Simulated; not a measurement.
# Density-of-states calculation, with input and output: Cr₂Ge₂RuSiO₁₂ (part 1 of 2)

- system: Cr₂Ge₂RuSiO₁₂ (Cm, 18 atoms in the cell)
- method: DFT PBE, scalar-relativistic, plane waves, PAW, spin-polarised

The structure was built on a prototype by a generator; it need not be a known phase. It belongs to a series of runs on one base structure; here: elements placed on the rutile lattice at random, relaxed. Figures and captions count atoms from 1; the log counts them from 0 in places.

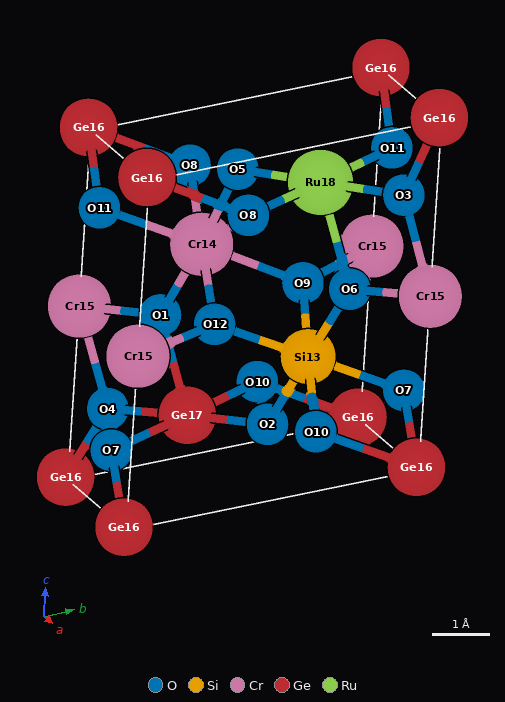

The input geometry (ball-and-stick view of the cell of the calculation, seen slightly off an axis; atoms are numbered from 1 in the order of the input). An atom can appear more than once, as a periodic image.

## Key numbers

| quantity | value |
| --- | --- |
| outcome | converged |
| space group (tolerance 0.01 Å) | Cm (8) |
| electrons treated | 148 |
| free energy | −28670.4346 eV |
| Fermi energy | 10.813 eV |
| gap on the k-point mesh | none (metallic) |
| net moment of the cell | 0.26 μB |
| integrated absolute moment | 5.06 μB |
| pressure | 0.01 GPa |
| largest force (length of the vector) | 0.040 eV/Å |
| hardware | 4 threads of Intel Xeon (Sapphire Rapids), 192 GiB of memory available, shared host |
| wall time | 3.9 min (CPU time 15 min) |
| peak memory | 2.4 GiB |

## Input file
```yaml
crystal:
  lattice:
    - [0.003202, -4.438838, 2.925973]
    - [-4.438834, 0.0032, 2.925971]
    - [-4.43414, -4.434142, -2.923694]
  atoms:
    - { symbol: O, position: [0.2327272604, 0.2339121279, 0.4655054108] }
    - { symbol: O, position: [0.558785254, 0.5599687556, 0.1433725045] }
    - { symbol: O, position: [0.9052357827, 0.9064187846, 0.7890785556] }
    - { symbol: O, position: [0.0998968311, 0.1010747857, 0.2009858825] }
    - { symbol: O, position: [0.4261923689, 0.4273693454, 0.8768244355] }
    - { symbol: O, position: [0.7682481222, 0.7694295186, 0.5237979098] }
    - { symbol: O, position: [0.6317388738, 0.0088505322, 0.1740161375] }
    - { symbol: O, position: [0.9700292648, 0.3583710269, 0.8345032226] }
    - { symbol: O, position: [0.3223114732, 0.7012225107, 0.4900315822] }
    - { symbol: O, position: [0.0076697123, 0.6329184078, 0.1740150795] }
    - { symbol: O, position: [0.3571911891, 0.9712082243, 0.8345001736] }
    - { symbol: O, position: [0.7000457166, 0.3234885619, 0.4900294298] }
    - { symbol: Si, position: [0.6620308812, 0.6632262619, 0.3341980067] }
    - { symbol: Cr, position: [0.337075445, 0.3382580439, 0.6645182463], spin: 1.82 }
    - { symbol: Cr, position: [0.9995905906, 0.0007920481, 0.497123935], spin: -1.88 }
    - { symbol: Ge, position: [0.9920989946, 0.9932721325, 0.0083523327] }
    - { symbol: Ge, position: [0.3281254843, 0.3293109437, 0.1758274186] }
    - { symbol: Ru, position: [0.664751417, 0.6659247021, 0.832264447], spin: 0.15 }
basis:
  ecutwfc: 420
kpoints:
  mp_grid: { grid: [7, 7, 5] }
hamiltonian:
  xc: pbe
scf:
  occupations: { method: gaussian, width: 0.1 }
  lower_state_search: "off"
  n_extra_bands: 10
output:
  forces: true
  stress: true
  eigenvalues: true
  populations: true
  dos:
    method: { smearing: { sigma: 0.1, scheme: gaussian } }
    projected: true
    de: 0.02
  write_density: true
  write_potential: true
  elf: true
  volumetric_format: npy
magnetization:
  spin_polarized: true
```

Command:
```bash
dft run input.yaml --threads 4 --pin off --max-ram 9216MiB --backend cpu --events-out ev --progress --plain --runs-dir out
```

## What the program printed
```
Warning: at least one further symmetry operation maps every atom of the structure, as the run holds it, onto an atom to within 2.78e-5 (fractional), and is not used: no operation is sought that the atoms, as the run holds them, miss by more than 2.00e-5, twice crystal.symmetry.tolerance (1.0e-5). The run uses 1 unitary operations. The run imposes no operation that its atoms and lattice do not hold. Figures that only the operations left out would make equal are not made equal, and some can differ by far more than the structure misses those operations by: interpolated phonon frequencies and what the tetrahedron methods give by atom among them (crystal.symmetry.tolerance lists what is known). If the more symmetric structure is meant (of a frozen-density pass: in the run whose state it reads), write the positions to more decimals or symmetrise them. If the atoms are displaced on purpose, the operation is rightly left out
Warning: the band count 84 (scf.n_extra_bands) hosts the net moment |M| = 0.0900 μB (N_el = 148) but caps the reachable moment at 2·n_bands − N_el = 20.0000 μB, below the 94 bands that the automatic rule leaves for it — a moment growing past the seed, or the majority channel's smearing tail, pins there with fewer empty majority states than that count leaves; raise or omit scf.n_extra_bands unless the cap is intended
scf.n_extra_bands = 10 over 74 filled bands (N_el = 148.0): the run solves 84 bands
Engine: dft, x86_64-unknown-linux-gnu
Pseudopotentials: kind: paw
Pseudopotential: O, paw, valence charge 6, recommended cutoff 420 eV (normal), O.paw
Pseudopotential: Si, paw, valence charge 4, recommended cutoff 420 eV (normal), Si.paw
Pseudopotential: Cr, paw, valence charge 14, recommended cutoff 420 eV (normal), Cr.paw
Pseudopotential: Ge, paw, valence charge 14, recommended cutoff 420 eV (normal), Ge.paw
Pseudopotential: Ru, paw, valence charge 16, recommended cutoff 420 eV (normal), Ru.paw
Functional definition: PBE
  parameter kappa = 0.804
  parameter beta = 0.06672455060314922
  exchange = pbe_x(kappa = kappa, mu = beta*pi^2/3)
  correlation = pbe_c(beta = beta)
Crystal: 18 atoms, lattice volume = 172.870 Å³
Basis set: ecut = 420 eV, 3395 PW (Γ), exchange–correlation on 72×72×96 points (8 copies of the dense FFT grid, shifted against one another)
Bands: 84, of which v1, the nominal top of the filled ones, is band 74 counted from 1 (73 counted from 0)
Symmetry: 1 space group operations
Space group: P1 (ITA 1), of the structure as read, at distance tolerance 5.6e-5 Å
Magnetic group: BNS 1.1 (UNI 1), of the structure as read, at distance tolerance 5.6e-5 Å
k-points: 123 of 245 (time reversal used)
Non-local potential: O, projectors of the file, l = 0: 2, l = 1: 2, l = 2: 1
Non-local potential: Si, projectors of the file, l = 0: 2, l = 1: 2, l = 2: 2
Non-local potential: Cr, projectors of the file, l = 0: 3, l = 1: 2, l = 2: 3, l = 3: 1
Non-local potential: Ge, projectors of the file, l = 0: 2, l = 1: 2, l = 2: 3, l = 3: 1
Non-local potential: Ru, projectors of the file, l = 0: 3, l = 1: 2, l = 2: 2, l = 3: 1
PAW form: soft (Blöchl's): semilocal exchange-correlation on the pseudo side does not see the compensation charge
PAW one-centre angular grid: O, 110 points (default); XC on 64 Gauss nodes
PAW one-centre angular grid: Si, 110 points (default); XC on 64 Gauss nodes
PAW one-centre angular grid: Cr, 590 points (default); XC on 64 Gauss nodes
PAW one-centre angular grid: Ge, 590 points (default); XC on 64 Gauss nodes
PAW one-centre angular grid: Ru, 590 points (default); XC on 64 Gauss nodes
Initial density: superposition of atomic densities (chi_scale 0.1, normalization cell, long waves kept (reshape's long-wave potential 0.19 eV rms))
Starting moments: Σ|m| = 3.85 μB on 3 of 18 sites
Initial wavefunctions: pseudopotential atomic-orbital guess
Functional: x = pbe(κ = 0.804, μ = 0.2195149727645171), c = pbe(β = 0.06672455060314922)
SCF iter   1: F=—  HF=-28674.584363 eV  |F-HF|=—  |Δ(HF+E_count)|=         —  Δρ=8.38e-2 (↑7.75e-2 ↓8.38e-2)  dr2=7.98e1  dr2_m=5.09e-1  M=0.075 μB ∫|m|=4.883 μB  β_m=1.00  ethr=3.10e-3  ⟨swp⟩=5.9  Hψ=71884  notcnv=0
preconditioner: auto → Kerker (q_TF=auto, 2.659 Å⁻¹)  [metal: Δε(μ)=0.007 eV  Ē_g=12.726 eV  σ=0.100 eV  W_gap=0.04  n_scr=58 (ndim 8)  ℏωp=31.4 eV  f_vac=0.000  D(μ)=6.56/eV (n_scr^D=54)]
spin=Collinear: Kerker preconditioning applied to the charge; magnetization (m = ρ↑ − ρ↓) channel mixes plain (no charge-response kernel on spin).
SCF iter   2: F=—  HF=-28673.418443 eV  |F-HF|=—  |Δ(HF+E_count)|=    1.17e0  Δρ=9.77e-2 (↑9.77e-2 ↓7.64e-2)  dr2=5.40e1  dr2_m=2.20e0  M=-1.016 μB ∫|m|=2.845 μB  β_m=0.30  ethr=3.10e-3  ⟨swp⟩=3.0  Hψ=46195  notcnv=0  defer=403
SCF iter   3: F=—  HF=-28670.705231 eV  |F-HF|=—  |Δ(HF+E_count)|=    2.71e0  Δρ=4.33e-2 (↑4.33e-2 ↓3.01e-2)  dr2=6.91e0  dr2_m=6.10e-1  M=0.210 μB ∫|m|=4.709 μB  β_m=0.30  ethr=3.10e-3  ⟨swp⟩=2.7  Hψ=50464  notcnv=0  defer=731
SCF iter   4: F=—  HF=-28670.552569 eV  |F-HF|=—  |Δ(HF+E_count)|=   1.53e-1  Δρ=3.08e-2 (↑2.40e-2 ↓3.08e-2)  dr2=4.24e0  dr2_m=2.54e-1  M=-0.398 μB ∫|m|=4.746 μB  β_m=1.00  ethr=3.10e-3  ⟨swp⟩=2.5  Hψ=25678  notcnv=0  defer=847
SCF iter   5: F=—  HF=-28670.462229 eV  |F-HF|=—  |Δ(HF+E_count)|=   9.03e-2  Δρ=2.63e-2 (↑2.00e-2 ↓2.63e-2)  dr2=2.46e0  dr2_m=3.80e-1  M=0.412 μB ∫|m|=4.645 μB  β_m=0.30  ethr=2.86e-3  ⟨swp⟩=2.5  Hψ=35056  notcnv=0  defer=809
SCF iter   6: F=—  HF=-28670.382978 eV  |F-HF|=—  |Δ(HF+E_count)|=   7.93e-2  Δρ=8.92e-3 (↑8.92e-3 ↓7.36e-3)  dr2=3.36e-1  dr2_m=5.73e-2  M=0.160 μB ∫|m|=4.854 μB  β_m=0.30  ethr=1.66e-3  ⟨swp⟩=2.5  Hψ=22777  notcnv=0  defer=803
SCF iter   7: F=—  HF=-28670.401091 eV  |F-HF|=—  |Δ(HF+E_count)|=   1.81e-2  Δρ=5.85e-3 (↑4.30e-3 ↓5.85e-3)  dr2=9.56e-2  dr2_m=2.14e-2  M=0.158 μB ∫|m|=4.813 μB  β_m=0.30  ethr=2.27e-4  ⟨swp⟩=1.6  Hψ=24889  notcnv=0  defer=795
Mixer restart at iter 7: flushing history
spin-set hold released at iteration 7 (site moments contracting): the magnetisation degrees of freedom join the quasi-Newton model from the next iteration; the mixer history was flushed
SCF iter   8: F=—  HF=-28670.418443 eV  |F-HF|=—  |Δ(HF+E_count)|=   1.74e-2  Δρ=5.49e-3 (↑5.49e-3 ↓4.13e-3)  dr2=1.38e-1  dr2_m=2.20e-2  M=0.165 μB ∫|m|=4.923 μB  β_m=0.53  ethr=6.46e-5  ⟨swp⟩=1.4  Hψ=20500  notcnv=0  defer=795
SCF iter   9: F=—  HF=-28670.437357 eV  |F-HF|=—  |Δ(HF+E_count)|=   1.89e-2  Δρ=6.18e-3 (↑4.18e-3 ↓6.18e-3)  dr2=2.02e-1  dr2_m=1.08e-2  M=0.197 μB ∫|m|=4.839 μB  β_m=0.44  ethr=6.46e-5  ⟨swp⟩=2.1  Hψ=28977  notcnv=0  defer=793
SCF iter  10: F=—  HF=-28670.436155 eV  |F-HF|=—  |Δ(HF+E_count)|=   1.20e-3  Δρ=2.22e-3 (↑1.33e-3 ↓2.22e-3)  dr2=3.41e-2  dr2_m=2.37e-3  M=0.200 μB ∫|m|=5.017 μB  β_m=0.48  ethr=6.46e-5  ⟨swp⟩=2.0  Hψ=27412  notcnv=0  defer=789
SCF iter  11: F=—  HF=-28670.435251 eV  |F-HF|=—  |Δ(HF+E_count)|=   9.04e-4  Δρ=1.74e-3 (↑1.74e-3 ↓1.15e-3)  dr2=2.27e-2  dr2_m=9.83e-4  M=0.246 μB ∫|m|=5.025 μB  β_m=0.46  ethr=2.30e-5  ⟨swp⟩=1.5  Hψ=23211  notcnv=0  defer=759
SCF iter  12: F=—  HF=-28670.434588 eV  |F-HF|=—  |Δ(HF+E_count)|=   6.63e-4  Δρ=1.60e-3 (↑1.60e-3 ↓1.48e-3)  dr2=1.44e-2  dr2_m=1.74e-3  M=0.212 μB ∫|m|=5.045 μB  β_m=0.42  ethr=1.53e-5  ⟨swp⟩=1.9  Hψ=22842  notcnv=0  defer=759
SCF iter  13: F=—  HF=-28670.433987 eV  |F-HF|=—  |Δ(HF+E_count)|=   6.01e-4  Δρ=6.90e-4 (↑6.90e-4 ↓5.31e-4)  dr2=2.61e-3  dr2_m=3.40e-4  M=0.234 μB ∫|m|=5.051 μB  β_m=0.67  ethr=9.76e-6  ⟨swp⟩=1.0  Hψ=20420  notcnv=0  defer=763
SCF iter  14: F=—  HF=-28670.433884 eV  |F-HF|=—  |Δ(HF+E_count)|=   1.03e-4  Δρ=5.66e-4 (↑5.66e-4 ↓2.55e-4)  dr2=1.04e-3  dr2_m=1.40e-4  M=0.249 μB ∫|m|=5.050 μB  β_m=0.70  ethr=1.77e-6  ⟨swp⟩=2.4  Hψ=31108  notcnv=0  defer=763
SCF iter  15: F=—  HF=-28670.433846 eV  |F-HF|=—  |Δ(HF+E_count)|=   3.84e-5  Δρ=2.70e-4 (↑2.70e-4 ↓1.07e-4)  dr2=2.04e-4  dr2_m=3.41e-5  M=0.253 μB ∫|m|=5.053 μB  β_m=0.74  ethr=6.99e-7  ⟨swp⟩=2.1  Hψ=27084  notcnv=0  defer=763
SCF iter  16: F=—  HF=-28670.433854 eV  |F-HF|=—  |Δ(HF+E_count)|=   7.59e-6  Δρ=1.68e-4 (↑5.76e-5 ↓1.68e-4)  dr2=6.58e-5  dr2_m=1.36e-5  M=0.256 μB ∫|m|=5.054 μB  β_m=0.87  ethr=1.38e-7  ⟨swp⟩=2.2  Hψ=29276  notcnv=0  defer=763
SCF iter  17: F=—  HF=-28670.434637 eV  |F-HF|=—  |Δ(HF+E_count)|=   7.83e-4  Δρ=9.62e-5 (↑4.20e-5 ↓9.62e-5)  dr2=2.21e-5  dr2_m=4.55e-6  M=0.258 μB ∫|m|=5.054 μB  β_m=0.93  ethr=4.45e-8  ⟨swp⟩=2.0  Hψ=34893  notcnv=0  defer=763
SCF iter  18: F=—  HF=-28670.434639 eV  |F-HF|=—  |Δ(HF+E_count)|=   1.95e-6  Δρ=7.34e-5 (↑7.34e-5 ↓2.59e-5)  dr2=2.05e-5  dr2_m=1.51e-6  M=0.260 μB ∫|m|=5.053 μB  β_m=0.77  ethr=1.49e-8  ⟨swp⟩=2.0  Hψ=35509  notcnv=0  defer=763
SCF iter  19: F=—  HF=-28670.434637 eV  |F-HF|=—  |Δ(HF+E_count)|=   1.41e-6  Δρ=2.07e-5 (↑1.16e-5 ↓2.07e-5)  dr2=1.28e-6  dr2_m=2.40e-7  M=0.261 μB ∫|m|=5.054 μB  β_m=0.81  ethr=1.38e-8  ⟨swp⟩=2.1  Hψ=30123  notcnv=0  defer=763
SCF iter  20: F=—  HF=-28670.434637 eV  |F-HF|=—  |Δ(HF+E_count)|=   6.55e-8  Δρ=1.36e-5 (↑1.36e-5 ↓1.32e-5)  dr2=8.90e-7  dr2_m=1.42e-7  M=0.261 μB ∫|m|=5.054 μB  β_m=0.77  ethr=8.68e-10  ⟨swp⟩=2.0  Hψ=29725  notcnv=0  defer=763
SCF iter  21: F=-28670.434637 eV  HF=-28670.434637 eV  |F-HF|=2.83e-8  |Δ(HF+E_count)|=   1.09e-8  Δρ=3.34e-6 (↑3.34e-6 ↓3.28e-6)  dr2=5.57e-8  dr2_m=1.12e-8  M=0.261 μB ∫|m|=5.055 μB  ethr=6.76e-11  ⟨swp⟩=12.9  Hψ=146817  notcnv=0
SCF 1 converged in 21 iterations: F = -28670.434637 eV  dr2 = 5.57e-8
  greatest PAW one-centre occupation: 1.000 electrons in one spin orbital (limit 2), on the Cr atom at site 13 (counted from 0), in its partial waves of l = 0
```

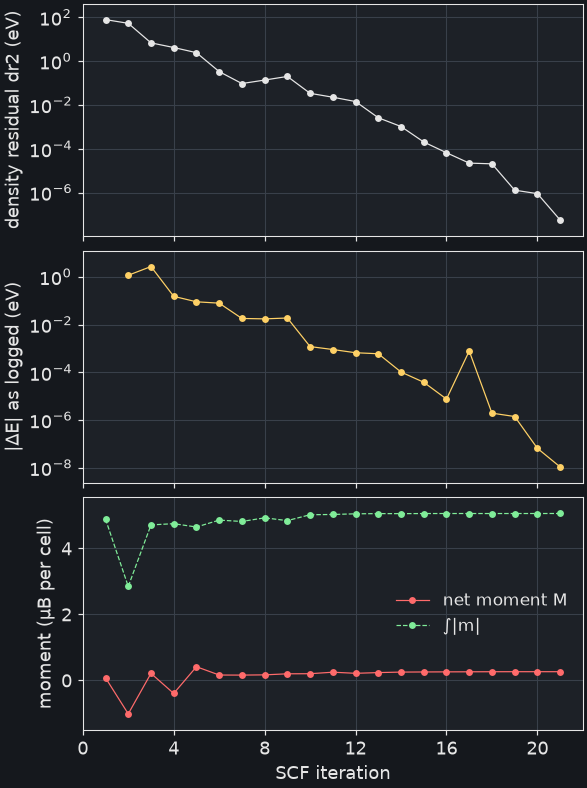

Convergence of the self-consistent field: density residual dr2, size of the energy change and magnetic moment against the SCF iteration. The residual falls almost steadily, with no more than small rises. The net moment goes from 0.1 to 0.3 μB per cell, with excursions between −1.0 and 0.4 on the way.

```
SCF converged after 21 iterations
Magnetization: 0.2611 μB (74.1306 up, 73.8694 down)
Absolute magnetization: 5.0583 μB (∫|ρ↑−ρ↓|, with the PAW one-centre terms)
Spin contamination: 2.2604 ħ² per cell (⟨S²⟩ above its minimum at these occupations)
Per-site moments (μB) at R_I (Å): [(0.002246583910187935, 0.7671082672450495), (0.04078983966887014, 0.7610230859740474), (0.07697599371560936, 0.7729324664426295), (0.012659677560900147, 0.7777309632963585), (-0.049240813110966807, 0.7808393891094806), (0.08010072165876388, 0.7657708369927961), (0.001969141452082508, 0.7526541327678635), (-0.03890002373433128, 0.7940452118241159), (0.012795062650042897, 0.7378950674053151), (0.0019700678561479583, 0.7526799261414749), (-0.038898412549187536, 0.7940610068341496), (0.012800205127322122, 0.7379240019722444), (0.001256522893373016, 0.7378950674053151), (1.650102112902111, 0.7808393891094806), (-1.7107014559417466, 0.7729324664426295), (0.0022552009474548847, 0.7777309632963585), (-0.002418235409515413, 0.7671082672450495), (0.14303040109275042, 0.7940452118241159)]
Free energy (F): -28670.434637 eV
Harris-Foulkes:  -28670.434637 eV  (|F-HF|=2.83e-8)
Internal energy: -28670.418363 eV  (E = F + TS)
E sigma→0 (E₀):  -28670.426500 eV
Entropy (-TS):   -0.016274 eV (-0.904 meV/atom)
Fermi energy:    10.813166 eV
```
